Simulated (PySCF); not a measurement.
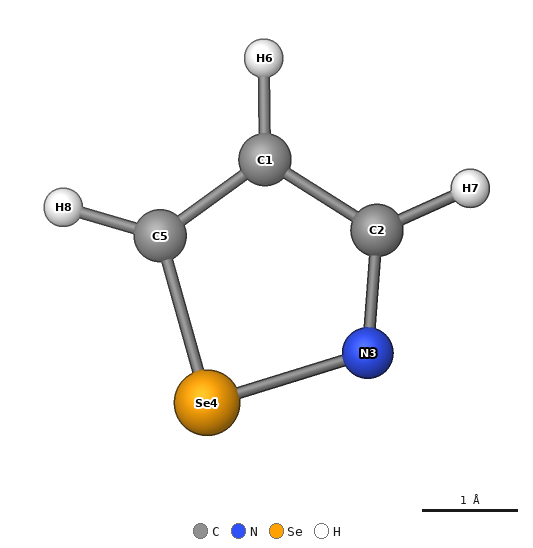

This is the input geometry for a relaxation of C₃H₃NSe. Style: ball-and-stick. Shown face on.

The start comes from GFN2-xTB.

Method: PySCF 2.14.0, density-fitted response routines, PBE0-D3(BJ)/def2-SVP geometry optimisation, gas phase.

```xyz
8

C     0.0390   -0.7408   -0.0364
C    -1.1114    0.0765    0.0335
N    -0.9536    1.3681    0.0842
Se    0.7708    1.7938    0.0509
C     1.1847   -0.0016   -0.0387
H     0.0026   -1.8149   -0.0820
H    -2.1187   -0.3096    0.0478
H     2.1957   -0.3622   -0.0838
```

### What does the optimiser find from here?

After 5 geometry steps the energy has fallen by 0.043 eV. The atom that moves furthest after the best rigid fit is N3 (0.037 Å). Largest moves by element: N 0.037 Å, H 0.031 Å, C 0.017 Å, Se 0.006 Å. Near-neighbour distances that change, for instance: N3–Se4 1.776 → 1.807 Å, C1–C2 1.413 → 1.431 Å, C2–H7 1.079 → 1.097 Å, C5–H8 1.074 → 1.090 Å.

Final geometry:

```xyz
8

C     0.0451   -0.7357   -0.0362
C    -1.1213    0.0903    0.0344
N    -0.9847    1.3881    0.0863
Se    0.7762    1.7915    0.0509
C     1.1990   -0.0032   -0.0392
H     0.0133   -1.8255   -0.0820
H    -2.1397   -0.3167    0.0472
H     2.2213   -0.3793   -0.0860
```

Run time: the PBE0-D3(BJ)/def2-SVP geometry optimisation behind this (8 atoms in its input) took 77 s of wall time on one thread (processor not recorded).
